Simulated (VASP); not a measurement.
# XPS shifts in Al9Cd, part 2 of 3

Wanted: the chemical shifts that photoemission would resolve in Al9Cd.

VASP 6.6.1, plane waves and PAW; the level of theory is named at each step.

So far. Step 2 (Relaxation): The forces on the free atoms are under 0.05 eV/Å.

### Step 3. Initial state

Level of this step: PBE; plane waves and PAW (Cd, Al) (VASP).

The cell without a hole gives, with ICORELEVEL = 1, the Kohn-Sham core levels of the initial state.

Input file INCAR:

```
SYSTEM = Al9Cd
PREC = Normal
ENCUT = 330
EDIFF = 1E-05
NELM = 120
ISMEAR = 0
SIGMA = 0.1
LREAL = Auto
ALGO = Fast
GGA = PE
NBANDS = 59
LORBIT = 11
LWAVE = .FALSE.
LCHARG = .FALSE.
KPAR = 2
NCORE = 4
ICORELEVEL = 1
ISIF = 0
LVHAR = .TRUE.
```

Input file POSCAR:

```
Al9Cd
1.0
    5.7134227920      0.0000000000      0.0000000000
    0.0000000000      5.7134227920      0.0000000000
    0.0000000000      0.0000000000     22.0800000000
Cd Al
2 18
Direct
    0.0000000000      0.0000000000      0.6993449522
    0.0000000000      0.0000000000      0.3006550478
    0.5000000000      0.0000000000      0.6778539462
    0.0000000000      0.5000000000      0.6778539462
    0.5000000000      0.5000000000      0.6800776038
    0.2502813470      0.2502813470      0.5901282896
    0.7497186530      0.2502813470      0.5901282896
    0.2502813470      0.7497186530      0.5901282896
    0.7497186530      0.7497186530      0.5901282896
    0.0000000000      0.0000000000      0.5000000000
    0.5000000000      0.0000000000      0.5000000000
    0.0000000000      0.5000000000      0.5000000000
    0.5000000000      0.5000000000      0.5000000000
    0.2502813470      0.2502813470      0.4098717104
    0.7497186530      0.2502813470      0.4098717104
    0.2502813470      0.7497186530      0.4098717104
    0.7497186530      0.7497186530      0.4098717104
    0.5000000000      0.0000000000      0.3221460538
    0.0000000000      0.5000000000      0.3221460538
    0.5000000000      0.5000000000      0.3199223962
```

Input file KPOINTS:

```
Automatic mesh
0
Gamma
4 4 1
0 0 0
```

Potentials, in the order of the species: Cd and Al (PBE family, release 64).

Command:

```console
mpirun -np 8 vasp_std
```

What it wrote:

```text
[banner, memory and clock lines left out]
running    8 mpi-ranks, on    1 nodes
 distrk:  each k-point on    4 cores,    2 groups
 distr:  one band on    4 cores,    1 groups

 POSCAR found type information on POSCAR CdAl
 POSCAR found :  2 types and      20 ions
 LDA part: xc-table for (Slater+PW92), standard interpolation
 POSCAR, INCAR and KPOINTS ok, starting setup
 FFT: planning ... GRIDC
 FFT: planning ... GRID_SOFT
 FFT: planning ... GRID
 WAVECAR not read
 entering main loop
       N       E                     dE             d eps       ncg     rms          rms(c)
DAV:   1     0.267991807999E+03    0.26799E+03   -0.21170E+04   708   0.709E+02
DAV:   2    -0.483361180979E+02   -0.31633E+03   -0.29480E+03   869   0.172E+02
DAV:   3    -0.690754107478E+02   -0.20739E+02   -0.20138E+02   896   0.448E+01
DAV:   4    -0.696145593901E+02   -0.53915E+00   -0.53757E+00   992   0.756E+00
DAV:   5    -0.696360327997E+02   -0.21473E-01   -0.21464E-01  1136   0.141E+00    0.771E+00
RMM:   6    -0.659470218603E+02    0.36890E+01   -0.10495E+01   760   0.633E+00    0.701E+00
RMM:   7    -0.654078242305E+02    0.53920E+00   -0.89303E-01   751   0.248E+00    0.375E+00
RMM:   8    -0.653015280988E+02    0.10630E+00   -0.38129E-01   790   0.150E+00    0.608E-01
RMM:   9    -0.652914150355E+02    0.10113E-01   -0.51622E-02   865   0.597E-01    0.299E-01
RMM:  10    -0.652912523546E+02    0.16268E-03   -0.10028E-02   843   0.312E-01    0.172E-01
RMM:  11    -0.652906044597E+02    0.64789E-03   -0.25818E-03   933   0.159E-01    0.106E-01
RMM:  12    -0.652901120163E+02    0.49244E-03   -0.16119E-03   854   0.934E-02    0.324E-02
RMM:  13    -0.652901139526E+02   -0.19364E-05   -0.29508E-04   912   0.535E-02    0.278E-02
RMM:  14    -0.652899977389E+02    0.11621E-03   -0.24440E-04   788   0.323E-02    0.247E-02
RMM:  15    -0.652901729968E+02   -0.17526E-03   -0.91734E-05   703   0.213E-02    0.104E-02
RMM:  16    -0.652903033996E+02   -0.13040E-03   -0.18604E-05   609   0.127E-02    0.460E-03
RMM:  17    -0.652906057181E+02   -0.30232E-03   -0.17923E-05   580   0.104E-02    0.825E-03
RMM:  18    -0.652906905307E+02   -0.84813E-04   -0.49133E-06   480   0.632E-03    0.445E-03
RMM:  19    -0.652907320699E+02   -0.41539E-04   -0.22277E-06   397   0.444E-03    0.306E-03
RMM:  20    -0.652907445814E+02   -0.12511E-04   -0.10427E-06   333   0.348E-03    0.186E-03
RMM:  21    -0.652907457958E+02   -0.12144E-05   -0.21240E-07   216   0.285E-03
   1 F= -.65290746E+02 E0= -.65268919E+02  d E =-.436534E-01
```

Run time: 11 s. Hardware: 8 MPI ranks of Intel Xeon 6975P-C (Granite Rapids), shared host; peak memory 1.4 GiB.

OUTCAR, selected parts (step 3):

```text
The static configuration has the point symmetry D_4h.

 Found      6 irreducible k-points:

   k-points           NKPTS =      6   k-points in BZ     NKDIM =      6   number of bands    NBANDS=     59

   NELECT =      78.0000    total number of electrons

 the core state eigenenergies are
   1-  1s -26515.3492  2s  -3932.5364  2p  -3527.7919  3s   -729.3787  3p   -596.6682
       3d   -389.1233  4s   -101.5030  4p    -62.5477
   2-  1s -26515.3492  2s  -3932.5364  2p  -3527.7919  3s   -729.3787  3p   -596.6682
       3d   -389.1233  4s   -101.5030  4p    -62.5477
   3-  1s  -1504.9967  2s   -102.2129  2p    -63.6743
   4-  1s  -1504.9967  2s   -102.2129  2p    -63.6743
   5-  1s  -1505.0002  2s   -102.1908  2p    -63.6537
   6-  1s  -1504.9707  2s   -102.2139  2p    -63.6724
   7-  1s  -1504.9707  2s   -102.2139  2p    -63.6724
   8-  1s  -1504.9707  2s   -102.2139  2p    -63.6724
   9-  1s  -1504.9707  2s   -102.2139  2p    -63.6724
  10-  1s  -1504.8385  2s   -102.0947  2p    -63.5525
  11-  1s  -1504.7500  2s   -102.0247  2p    -63.4819
  12-  1s  -1504.7500  2s   -102.0247  2p    -63.4819
  13-  1s  -1504.6798  2s   -101.9685  2p    -63.4247
  14-  1s  -1504.9707  2s   -102.2139  2p    -63.6724
  15-  1s  -1504.9707  2s   -102.2139  2p    -63.6724
  16-  1s  -1504.9707  2s   -102.2139  2p    -63.6724
  17-  1s  -1504.9707  2s   -102.2139  2p    -63.6724
  18-  1s  -1504.9967  2s   -102.2129  2p    -63.6743
  19-  1s  -1504.9967  2s   -102.2129  2p    -63.6743
  20-  1s  -1505.0002  2s   -102.1908  2p    -63.6537

 E-fermi :   1.3582

 k-point     1 :       0.0000    0.0000    0.0000
  band No.  band energies     occupation
    ...
     38       0.0336      2.00000
     39       1.0058      2.00000
     40       1.2171      1.95411
     41       1.2171      1.95411
     42       1.3733      0.83110
     43       1.4620      0.14224
     44       1.7478      0.00000
     45       2.2361      0.00000
     46       2.2361      0.00000
     47       2.4066      0.00000
    ...

 k-point     2 :       0.2500    0.0000    0.0000
  band No.  band energies     occupation
    ...
     34      -0.1960      2.00000
     35      -0.1742      2.00000
     36      -0.0764      2.00000
     37       0.0731      2.00000
     38       0.1054      2.00000
     39       1.5330      0.01347
     40       1.7229      0.00000
     41       1.7486      0.00000
     42       1.8278      0.00000
     43       1.8932      0.00000
    ...

 POSITION                                       TOTAL-FORCE (eV/Angst)
 -----------------------------------------------------------------------------------
      0.00000      0.00000     15.44154         0.000000      0.000000      0.222695
      0.00000      0.00000      6.63846         0.000000      0.000000     -0.222695
      2.85671      0.00000     14.96702         0.000000      0.000000      0.380875
      0.00000      2.85671     14.96702         0.000000      0.000000      0.380875
      2.85671      2.85671     15.01611         0.000000      0.000000      0.285912
      1.42996      1.42996     13.03003        -0.036959     -0.036959     -0.173817
      4.28346      1.42996     13.03003         0.036959     -0.036959     -0.173817
      1.42996      4.28346     13.03003        -0.036959      0.036959     -0.173817
      4.28346      4.28346     13.03003         0.036959      0.036959     -0.173817
      0.00000      0.00000     11.04000         0.000000      0.000000      0.000000
      2.85671      0.00000     11.04000         0.000000      0.000000      0.000000
      0.00000      2.85671     11.04000         0.000000      0.000000      0.000000
      2.85671      2.85671     11.04000         0.000000      0.000000      0.000000
      1.42996      1.42996      9.04997        -0.036959     -0.036959      0.173817
      4.28346      1.42996      9.04997         0.036959     -0.036959      0.173817
      1.42996      4.28346      9.04997        -0.036959      0.036959      0.173817
      4.28346      4.28346      9.04997         0.036959      0.036959      0.173817
      2.85671      0.00000      7.11298         0.000000      0.000000     -0.380875
      0.00000      2.85671      7.11298         0.000000      0.000000     -0.380875
      2.85671      2.85671      7.06389         0.000000      0.000000     -0.285912
 -----------------------------------------------------------------------------------
    total drift:                                0.000000     -0.000000      0.000000

  FREE ENERGIE OF THE ION-ELECTRON SYSTEM (eV)
  ---------------------------------------------------
  free  energy   TOTEN  =       -65.2907457958 eV

  energy  without entropy=      -65.2470923634  energy(sigma->0) =      -65.26891908

 total charge
# of ion       s       p       d       tot
------------------------------------------
    1        0.586   0.254   9.463  10.302
    2        0.586   0.254   9.463  10.302
    3        0.465   0.307   0.000   0.772
    4        0.465   0.307   0.000   0.772
    5        0.469   0.298   0.000   0.767
    6        0.431   0.343   0.000   0.774
    7        0.431   0.343   0.000   0.774
    8        0.431   0.343   0.000   0.774
    9        0.431   0.343   0.000   0.774
   10        0.429   0.348   0.000   0.777
   11        0.435   0.347   0.000   0.783
   12        0.435   0.347   0.000   0.783
   13        0.431   0.354   0.000   0.785
   14        0.431   0.343   0.000   0.774
   15        0.431   0.343   0.000   0.774
   16        0.431   0.343   0.000   0.774
   17        0.431   0.343   0.000   0.774
   18        0.465   0.307   0.000   0.772
   19        0.465   0.307   0.000   0.772
   20        0.469   0.298   0.000   0.767
--------------------------------------------------
tot          9.147   6.469  18.925  34.541

[... 5 parts as in an earlier step ...]

[... 6 further parts left out ...]
```

These are scalar-relativistic Kohn-Sham levels of the ground state, with no core hole, so they are not binding energies.

Numbers from this step:

```yaml
free_energy_toten: -65.2907 eV
energy_at_zero_smearing: -65.2689 eV
fermi_energy: 1.358 eV
```

The two shallowest core shells; atoms whose shallowest level rounds to another's at 0.01 eV are left out. Core levels, by row:

```csv
atom,shell,level below the Fermi level (eV)
Cd1,4s,102.9
Cd1,4p,63.91
Al3,2s,103.6
Al3,2p,65.03
Al5,2s,103.5
Al5,2p,65.01
Al10,2s,103.5
Al10,2p,64.91
Al11,2s,103.4
Al11,2p,64.84
Al13,2s,103.3
Al13,2p,64.78
```

### Step 4. Core hole, atom Al5

This step: final-state core hole with the electron kept at the Fermi level, PBE; plane waves and PAW (Al, Cd, Al) (VASP 6.6.1).

System of this step: Al9Cd. The cell holds 20 atoms: 18 Al and 2 Cd. Cell: a = 5.713 Å, b = 5.713 Å, c = 22.080 Å, α = 90.0°, β = 90.0°, γ = 90.0°. It derives from Al. Cd replaces host atoms (quarter in the top layer, both faces). Vacuum lies along c.

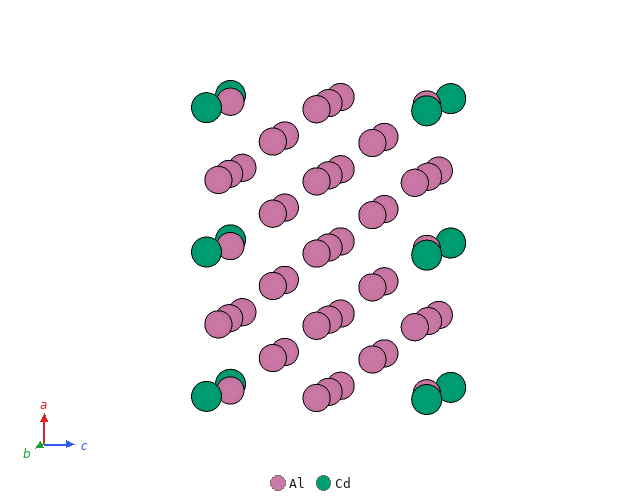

The cell of this step (aluminium pink, cadmium teal). 2×1×1 cells are drawn. Some periodic images of atoms are drawn too.

A core electron of Al5 (2p) is moved to the Fermi level; this atom comes first in POSCAR as a species of its own.

Edit INCAR of step 3 so:

```diff
@@ -11,3 +11,2 @@
 NBANDS = 59
-LORBIT = 11
 LWAVE = .FALSE.
@@ -16,4 +15,7 @@
 NCORE = 4
-ICORELEVEL = 1
+ICORELEVEL = 2
+CLNT = 1
+CLN = 2
+CLL = 1
+CLZ = 1
 ISIF = 0
-LVHAR = .TRUE.
```

Edit POSCAR of step 3 so:

```diff
@@ -5,5 +5,6 @@
     0.0000000000      0.0000000000     22.0800000000
-Cd Al
-2 18
+Al Cd Al
+1 2 17
 Direct
+    0.5000000000      0.5000000000      0.6800776038
     0.0000000000      0.0000000000      0.6993449522
@@ -12,3 +13,2 @@
     0.0000000000      0.5000000000      0.6778539462
-    0.5000000000      0.5000000000      0.6800776038
     0.2502813470      0.2502813470      0.5901282896
```

KPOINTS is that of step 3.

Potentials, in the order of the species: Al, Cd and Al (PBE family, release 64).

Command:

```console
mpirun -np 8 vasp_std
```

What it wrote:

```text
[banner, memory and clock lines left out]
running    8 mpi-ranks, on    1 nodes
 distrk:  each k-point on    4 cores,    2 groups
 distr:  one band on    4 cores,    1 groups

 POSCAR found type information on POSCAR AlCdAl
 POSCAR found :  3 types and      20 ions
 LDA part: xc-table for (Slater+PW92), standard interpolation
 POSCAR, INCAR and KPOINTS ok, starting setup
 FFT: planning ... GRIDC
 FFT: planning ... GRID_SOFT
 FFT: planning ... GRID
 WAVECAR not read
 entering main loop
       N       E                     dE             d eps       ncg     rms          rms(c)
DAV:   1     0.266169161723E+03    0.26617E+03   -0.21404E+04   708   0.714E+02
DAV:   2    -0.591541999576E+02   -0.32532E+03   -0.30245E+03   896   0.175E+02
DAV:   3    -0.801899561208E+02   -0.21036E+02   -0.20496E+02   872   0.458E+01
DAV:   4    -0.807840346634E+02   -0.59408E+00   -0.59192E+00  1072   0.768E+00
DAV:   5    -0.808071817078E+02   -0.23147E-01   -0.23145E-01  1256   0.140E+00    0.141E+01
RMM:   6    -0.765117120240E+02    0.42955E+01   -0.17806E+01   840   0.843E+00    0.842E+00
RMM:   7    -0.753323161217E+02    0.11794E+01   -0.31214E+00   837   0.372E+00    0.567E+00
RMM:   8    -0.736078112631E+02    0.17245E+01   -0.55815E-01   819   0.181E+00    0.350E+00
RMM:   9    -0.735016630554E+02    0.10615E+00   -0.28197E-01   843   0.123E+00    0.163E+00
RMM:  10    -0.734731771321E+02    0.28486E-01   -0.65275E-02   838   0.716E-01    0.397E-01
RMM:  11    -0.734706062675E+02    0.25709E-02   -0.26897E-02   939   0.416E-01    0.246E-01
RMM:  12    -0.734711922781E+02   -0.58601E-03   -0.57242E-03   965   0.193E-01    0.259E-01
RMM:  13    -0.734712025310E+02   -0.10253E-04   -0.58642E-04   901   0.759E-02    0.107E-01
RMM:  14    -0.734699622777E+02    0.12403E-02   -0.18873E-03   934   0.959E-02    0.342E-01
RMM:  15    -0.734699564457E+02    0.58320E-05   -0.13901E-04   840   0.358E-02    0.218E-01
RMM:  16    -0.734699757114E+02   -0.19266E-04   -0.13699E-03  1064   0.620E-02    0.420E-01
RMM:  17    -0.734700672363E+02   -0.91525E-04   -0.15811E-04   841   0.318E-02    0.489E-01
RMM:  18    -0.734701484333E+02   -0.81197E-04   -0.11608E-04   782   0.246E-02    0.251E-01
RMM:  19    -0.734708747955E+02   -0.72636E-03   -0.40292E-03  1042   0.876E-02    0.833E-01
RMM:  20    -0.734706114195E+02    0.26338E-03   -0.25464E-04   767   0.285E-02    0.557E-01
RMM:  21    -0.734706183951E+02   -0.69756E-05   -0.71327E-04   797   0.343E-02    0.103E-01
RMM:  22    -0.734707179427E+02   -0.99548E-04   -0.30299E-05   541   0.148E-02    0.652E-02
RMM:  23    -0.734708974190E+02   -0.17948E-03   -0.24516E-05   596   0.113E-02    0.180E-02
RMM:  24    -0.734709394216E+02   -0.42003E-04   -0.33634E-05   570   0.115E-02    0.667E-02
RMM:  25    -0.734709595659E+02   -0.20144E-04   -0.31981E-06   336   0.649E-03    0.556E-02
RMM:  26    -0.734710152455E+02   -0.55680E-04   -0.20869E-05   466   0.648E-03    0.198E-02
RMM:  27    -0.734710171919E+02   -0.19465E-05   -0.84052E-07   226   0.367E-03
   1 F= -.73471017E+02 E0= -.73438827E+02  d E =-.643805E-01
```

Run time: 13 s. Hardware: 8 MPI ranks; peak memory 1.4 GiB; 97 s of CPU time.

From OUTCAR (step 4):

```text
 Subroutine GETGRP returns: Found  8 space group operations
 (whereof  8 operations were pure point group operations)

The static configuration has the point symmetry C_4v.

 Found      6 irreducible k-points:

   NELECT =      79.0000    total number of electrons

 the core state eigenenergies are
   1-  1s  -1541.7838  2s   -122.3221  2p    -84.8816
   2-  1s -26515.3024  2s  -3932.4916  2p  -3527.7471  3s   -729.3306  3p   -596.6201
       3d   -389.0756  4s   -101.4479  4p    -62.4912
   3-  1s -26515.3917  2s  -3932.5774  2p  -3527.8329  3s   -729.4219  3p   -596.7114
       3d   -389.1661  4s   -101.5503  4p    -62.5958
   4-  1s  -1505.1879  2s   -102.3459  2p    -63.8101
   5-  1s  -1505.1879  2s   -102.3459  2p    -63.8101
   6-  1s  -1505.0039  2s   -102.2275  2p    -63.6869
   7-  1s  -1505.0039  2s   -102.2275  2p    -63.6869
   8-  1s  -1505.0039  2s   -102.2275  2p    -63.6869
   9-  1s  -1505.0039  2s   -102.2275  2p    -63.6869
  10-  1s  -1504.8461  2s   -102.1045  2p    -63.5622
  11-  1s  -1504.8356  2s   -102.0941  2p    -63.5520
  12-  1s  -1504.8356  2s   -102.0941  2p    -63.5520
  13-  1s  -1504.7229  2s   -102.0030  2p    -63.4596
  14-  1s  -1504.9217  2s   -102.1740  2p    -63.6320
  15-  1s  -1504.9217  2s   -102.1740  2p    -63.6320
  16-  1s  -1504.9217  2s   -102.1740  2p    -63.6320
  17-  1s  -1504.9217  2s   -102.1740  2p    -63.6320
  18-  1s  -1504.9664  2s   -102.1905  2p    -63.6515
  19-  1s  -1504.9664  2s   -102.1905  2p    -63.6515
  20-  1s  -1505.0646  2s   -102.2446  2p    -63.7080

 E-fermi :   1.3688

 k-point     1 :       0.0000    0.0000    0.0000
  band No.  band energies     occupation
    ...
     39       0.8855      2.00000
     40       1.0676      1.99998
     41       1.0676      1.99998
     42       1.3776      0.90107
     43       1.3942      0.72024
     44       1.4616      0.18957
     45       2.1612      0.00000
     46       2.1612      0.00000
     47       2.3328      0.00000
     48       2.5291      0.00000
    ...

 k-point     2 :       0.2500    0.0000    0.0000
  band No.  band energies     occupation
    ...
     35      -0.2778      2.00000
     36      -0.1129      2.00000
     37      -0.1006      2.00000
     38      -0.0050      2.00000
     39       1.3733      0.94937
     40       1.4433      0.29209
     41       1.7092      0.00000
     42       1.7816      0.00000
     43       1.8240      0.00000
     44       1.8627      0.00000
    ...

 POSITION                                       TOTAL-FORCE (eV/Angst)
 -----------------------------------------------------------------------------------
      2.85671      2.85671     15.01611         0.000000      0.000000     -0.667140
      0.00000      0.00000     15.44154         0.000000      0.000000      0.143448
      0.00000      0.00000      6.63846         0.000000      0.000000     -0.186595
      2.85671      0.00000     14.96702         0.000000      0.000000      0.408461
      0.00000      2.85671     14.96702         0.000000      0.000000      0.408461
      1.42996      1.42996     13.03003         0.061962      0.061962      0.015548
      4.28346      1.42996     13.03003        -0.061962      0.061962      0.015548
      1.42996      4.28346     13.03003         0.061962     -0.061962      0.015548
      4.28346      4.28346     13.03003        -0.061962     -0.061962      0.015548
      0.00000      0.00000     11.04000         0.000000      0.000000     -0.002523
      2.85671      0.00000     11.04000         0.000000      0.000000      0.082820
      0.00000      2.85671     11.04000         0.000000      0.000000      0.082820
      2.85671      2.85671     11.04000         0.000000      0.000000      0.045493
      1.42996      1.42996      9.04997        -0.040241     -0.040241      0.091786
      4.28346      1.42996      9.04997         0.040241     -0.040241      0.091786
      1.42996      4.28346      9.04997        -0.040241      0.040241      0.091786
      4.28346      4.28346      9.04997         0.040241      0.040241      0.091786
      2.85671      0.00000      7.11298         0.000000      0.000000     -0.269716
      0.00000      2.85671      7.11298         0.000000      0.000000     -0.269716
      2.85671      2.85671      7.06389         0.000000      0.000000     -0.205153
 -----------------------------------------------------------------------------------
    total drift:                                0.000000     -0.000000      0.000733

  FREE ENERGIE OF THE ION-ELECTRON SYSTEM (eV)
  ---------------------------------------------------
  free  energy   TOTEN  =       -73.4710171919 eV

  energy  without entropy=      -73.4066366543  energy(sigma->0) =      -73.43882692

[... 6 parts as in an earlier step ...]

[... 5 further parts left out ...]
```

This run has no spin polarisation.

This step gave:

```yaml
free_energy_toten: -73.4710 eV
energy_at_zero_smearing: -73.4388 eV
fermi_energy: 1.369 eV
```

This is the reference for holes on Al.

[end of part 2 of 3]

[Lines on the potential files, build, host, timing and source positions are cut from VASP's logs without a mark.]

[Logs are printed without paths, hosts, clocks, repeated set-up lines and the standing remarks that a program may print on its own settings, such as how far it seeks lower states.]

[Hosts, paths, dates, database ids (printed as entryN), source tags and the programs' standing remarks are cut or masked in the printed files.]
